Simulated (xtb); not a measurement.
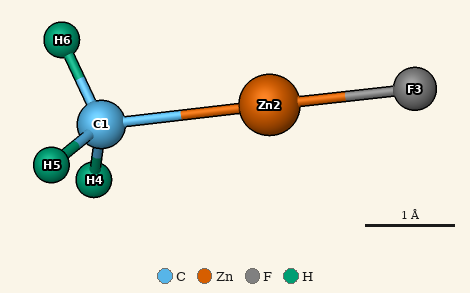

Figure 1. The structure as given in the input (ball-and-stick view, seen at a tilt; atoms are numbered from 1 in the order of the input). Sticks mark near contacts.

Energy and gradient calculation of CH$_{3}$FZn

- system: CH$_{3}$FZn
- method: GFN2-xTB (xtb 6.7.1)

The geometry comes from this level: GFN2-xTB.

### Input (in.coord)
```
$coord angs
     0.4637900    -0.4240800     0.4243400  C
    -0.7532700     0.6907600    -0.6859500  Zn
    -1.8057400     1.6471400    -1.6513700  F
     0.0363900    -1.4018900     0.5988800  H
     1.4172500    -0.5553100    -0.0694400  H
     0.6415900     0.0433700     1.3835400  H
$end
```

### File input.inp
```
$chrg 0
$spin 0
$end
```

Machine: 1 thread of Intel Xeon (Sapphire Rapids), 16 GiB of memory available, shared host.

Launch command:
```bash
xtb in.coord --input input.inp --grad --gfn 2 | tee in.out
```

### Log
```
* xtb version 6.7.1
   ID    Z sym.   atoms
    1    6 C      1
    2   30 Zn     2
    3    9 F      3
    4    1 H      4-6

           -------------------------------------------------
          |                Calculation Setup                |
           -------------------------------------------------

          program call               : xtb in.coord --input input.inp --grad --gfn 2
          coordinate file            : in.coord
          omp threads                :                     1

           -------------------------------------------------
          |                 G F N 2 - x T B                 |
           -------------------------------------------------

      * Hamiltonian:
        H0-scaling (s, p, d)           1.850000    2.230000    2.230000
        zeta-weighting                 0.500000
      * Dispersion:
        s8                             2.700000
        a1                             0.520000
        a2                             5.000000
        s9                             5.000000
      * Repulsion:
        kExp                           1.500000    1.000000
        rExp                           1.000000
      * Coulomb:
        alpha                          2.000000
        third order                    shell-resolved
        anisotropic                    true
        a3                             3.000000
        a5                             4.000000
        cn-shift                       1.200000
        cn-exp                         4.000000
        max-rad                        5.000000

          ...................................................
          :                      SETUP                      :
          :.................................................:
          :  # basis functions                  15          :
          :  # atomic orbitals                  15          :
          :  # shells                            9          :
          :  # electrons                        16          :
          :  max. iterations                   250          :
          :  Hamiltonian                  GFN2-xTB          :
          :  restarted?                      false          :
          :  GBSA solvation                  false          :
          :  PC potential                    false          :
          :  electronic temp.          300.0000000     K    :
          :  accuracy                    1.0000000          :
          :  -> integral cutoff          0.2500000E+02      :
          :  -> integral neglect         0.1000000E-07      :
          :  -> SCF convergence          0.1000000E-05 Eh   :
          :  -> wf. convergence          0.1000000E-03 e    :
          :  Broyden damping             0.4000000          :
          :  net charge                          0          :
          :  unpaired electrons                  0          :
          ...................................................

 iter      E             dE          RMSdq      gap      omega  full diag
   1     -8.9534209 -0.895342E+01  0.109E+01    5.71       0.0  T
   2     -8.9452705  0.815039E-02  0.589E+00    5.60       1.0  T
   3     -8.8782749  0.669956E-01  0.476E+00    5.12       1.0  T
   4     -9.0231090 -0.144834E+00  0.701E-01    5.04       1.0  T
   5     -9.0234367 -0.327681E-03  0.186E-01    5.18       1.0  T
   6     -9.0234352  0.151701E-05  0.135E-01    5.12       1.0  T
   7     -9.0234766 -0.414501E-04  0.275E-02    5.15       1.5  T
   8     -9.0234754  0.116250E-05  0.181E-02    5.15       2.3  T
   9     -9.0234784 -0.300394E-05  0.235E-03    5.15      17.4  T
  10     -9.0234785 -0.102085E-07  0.610E-04    5.15      66.9  T
  11     -9.0234785 -0.306128E-08  0.253E-04    5.15     161.2  T

   *** convergence criteria satisfied after 11 iterations ***

         #    Occupation            Energy/Eh            Energy/eV
      -------------------------------------------------------------
         1        2.0000           -0.7523154             -20.4715
         2        2.0000           -0.6150580             -16.7366
         3        2.0000           -0.5035652             -13.7027
         4        2.0000           -0.5031834             -13.6923
         5        2.0000           -0.5031737             -13.6921
         6        2.0000           -0.4452511             -12.1159
         7        2.0000           -0.4452506             -12.1159
         8        2.0000           -0.4287675             -11.6674 (HOMO)
         9                         -0.2394871              -6.5168 (LUMO)
        10                         -0.0912620              -2.4834
        11                         -0.0912320              -2.4825
        12                          0.1457251               3.9654
        13                          0.1931569               5.2561
       ...                                ...                  ...
        15                          0.7162689              19.4907
      -------------------------------------------------------------
                  HL-Gap            0.1892804 Eh            5.1506 eV
             Fermi-level           -0.3341273 Eh           -9.0921 eV

 SCC (total)                   0 d,  0 h,  0 min,  0.002 sec
 SCC setup                      ...        0 min,  0.000 sec (  3.523%)
 Dispersion                     ...        0 min,  0.000 sec (  1.138%)
 classical contributions        ...        0 min,  0.000 sec (  0.868%)
 integral evaluation            ...        0 min,  0.000 sec ( 11.796%)
 iterations                     ...        0 min,  0.001 sec ( 56.477%)
 molecular gradient             ...        0 min,  0.000 sec ( 20.806%)
 printout                       ...        0 min,  0.000 sec (  5.002%)

         :::::::::::::::::::::::::::::::::::::::::::::::::::::
         ::                     SUMMARY                     ::
         :::::::::::::::::::::::::::::::::::::::::::::::::::::
         :: total energy              -8.962864274545 Eh    ::
         :: gradient norm              0.000640903324 Eh/a0 ::
         :: HOMO-LUMO gap              5.150582415133 eV    ::
         ::.................................................::
         :: SCC energy                -9.023478321865 Eh    ::
         :: -> isotropic ES            0.078029360852 Eh    ::
         :: -> anisotropic ES          0.001233340319 Eh    ::
         :: -> anisotropic XC          0.001971840086 Eh    ::
         :: -> dispersion             -0.001677254723 Eh    ::
         :: repulsion energy           0.060614047320 Eh    ::
         :: add. restraining           0.000000000000 Eh    ::
         :: total charge               0.000000000000 e     ::
         :::::::::::::::::::::::::::::::::::::::::::::::::::::

           -------------------------------------------------
          |                Property Printout                |
           -------------------------------------------------

    * Orbital Energies and Occupations

         #    Occupation            Energy/Eh            Energy/eV
      -------------------------------------------------------------
         1        2.0000           -0.7523154             -20.4715
         2        2.0000           -0.6150580             -16.7366
         3        2.0000           -0.5035652             -13.7027
         4        2.0000           -0.5031834             -13.6923
         5        2.0000           -0.5031737             -13.6921
         6        2.0000           -0.4452511             -12.1159
         7        2.0000           -0.4452506             -12.1159
         8        2.0000           -0.4287675             -11.6674 (HOMO)
         9                         -0.2394871              -6.5168 (LUMO)
        10                         -0.0912620              -2.4834
        11                         -0.0912320              -2.4825
        12                          0.1457251               3.9654
        13                          0.1931569               5.2561
        14                          0.1936500               5.2695
        15                          0.7162689              19.4907
      -------------------------------------------------------------
                  HL-Gap            0.1892804 Eh            5.1506 eV
             Fermi-level           -0.3341273 Eh           -9.0921 eV

     #   Z          covCN         q      C6AA      α(0)
     1   6 C        3.612    -0.174    24.480     7.143
     2  30 Zn       1.510     0.329   121.182    21.504
     3   9 F        0.675    -0.394    13.462     4.331
     4   1 H        0.926     0.080     1.981     2.201
     5   1 H        0.925     0.080     1.983     2.202
     6   1 H        0.925     0.080     1.982     2.202

 Mol. C6AA /au·bohr⁶  :        552.865427
 Mol. C8AA /au·bohr⁸  :      23045.149872
 Mol. α(0) /au        :         39.583768

Wiberg/Mayer (AO) data.
largest (>0.10) Wiberg bond orders for each atom

 ---------------------------------------------------------------------------
     #   Z sym  total        # sym  WBO       # sym  WBO       # sym  WBO
 ---------------------------------------------------------------------------
     1   6 C    3.991 --     6 H    0.971     4 H    0.971     5 H    0.971
                             2 Zn   0.894     3 F    0.186
     2  30 Zn   1.807 --     1 C    0.894     3 F    0.848
     3   9 F    1.038 --     2 Zn   0.848     1 C    0.186
     4   1 H    0.994 --     1 C    0.971
     5   1 H    0.994 --     1 C    0.971
     6   1 H    0.994 --     1 C    0.971
 ---------------------------------------------------------------------------

Topologies differ in total number of bonds
Writing topology from bond orders to xtbtopo.mol

molecular dipole:
                 x           y           z       tot (Debye)
 q only:        1.039      -0.946       0.951
   full:        1.033      -0.938       0.946       4.285
molecular quadrupole (traceless):
                xx          xy          yy          xz          yz          zz
 q only:       -0.632       5.195       0.336      -5.217       4.754       0.295
  q+dip:       -0.706       5.764       0.384      -5.797       5.276       0.322
   full:       -0.836       6.856       0.455      -6.896       6.278       0.382

           -------------------------------------------------
          | TOTAL ENERGY               -8.962864274545 Eh   |
          | GRADIENT NORM               0.000640903324 Eh/α |
          | HOMO-LUMO GAP               5.150582415133 eV   |
           -------------------------------------------------

------------------------------------------------------------------------
------------------------------------------------------------------------
 total:
 *  cpu-time:     0 d,  0 h,  0 min,  0.009 sec
 * ratio c/w:     1.000 speedup
 SCF:
 *  cpu-time:     0 d,  0 h,  0 min,  0.002 sec
 * ratio c/w:     0.999 speedup
```

### Standard error
```
normal termination of xtb
```

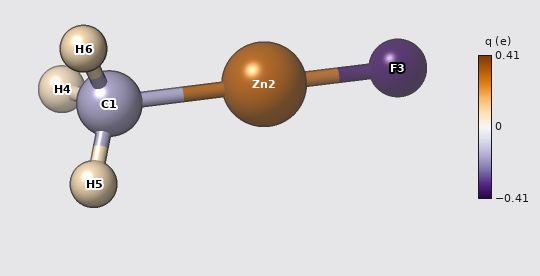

Figure 2. Mulliken charges, as the colour of each atom (ball-and-stick view, seen at a tilt; atoms are numbered from 1 in the order of the input). By element: C −0.17, Zn +0.33, F −0.39 and H +0.08 e.

### Summary

- outcome: converged
- electrons treated: 16
- total energy: −8.962864 hartree
- dispersion energy: −0.001677 hartree
- basis functions: 15
- largest force: 0.019 eV/Å
- HOMO: −11.67 eV
- LUMO: −6.52 eV
- dipole moment: 4.28 D
- peak memory: 0.072 GiB
